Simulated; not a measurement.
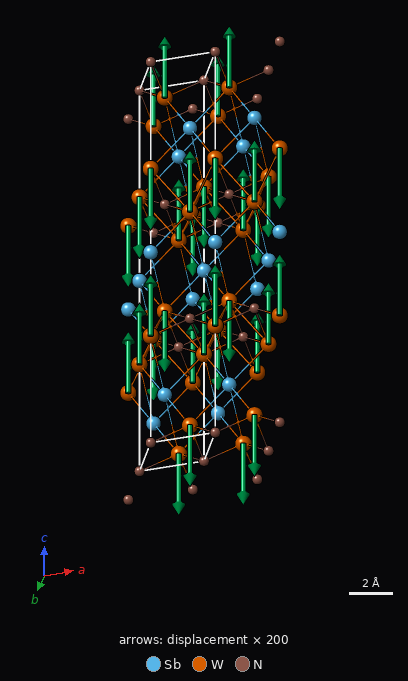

This is a relaxation of solid SbW₂N (a generated structure, set up in R-3m). The starting structure is drawn; green arrows show the displacements (the part carried along by the change of the cell is left out), 200 times their true length.

The picture is a ball-and-stick view of the conventional cell (3 times the calculation's cell), repeated 2 × 2 × 1 with one cell outlined, seen from a free direction. Lengths and directions refer to the drawn axes.

Case: cell and atoms relaxed tightly for response.

Computed with DFT PBE, scalar-relativistic, plane waves, PAW. Set-up: plane-wave cutoff 420 eV; k-point mesh 15 × 15 × 15; occupations fermi dirac; smearing width 0.15 eV; no spin polarisation; cell and atoms relaxed; force threshold 0.001 eV/Å; at most 60 steps.

Question: Which element moves most?

Answer: Tungsten: up to 0.016 Å, against 0.000 Å for nitrogen.

Question: What did the optimiser do to the structure, and how much energy did it gain?

Answer: Over 5 accepted moves (7 points after the start) the energy falls by 0.9 meV per atom. The largest force component goes from 0.082 to 0.00068 eV/Å. The pressure goes from 0.38 to 0.00 GPa. At 2 points the geometry stayed and the basis and grid were re-selected for the new cell (energy shift of 0.2 meV per atom at most each time). The largest moves relative to the cell, 0.016 Å, are those of W atoms. N and Sb stay in place. The volume changes by +0.8 %, with a = b 3.245 → 3.277 Å (+1.0 %), c 19.749 → 19.522 Å (−1.1 %). Among the contacts that change: W–W 2.803 → 2.773 Å, Sb–W 2.928 → 2.932 Å. The space group stays R-3m (No. 166).

Timing: the PBE cell relaxation behind this (4 atoms in its input) took 3.8 min of wall time on one thread (processor not recorded). The program was a development build.
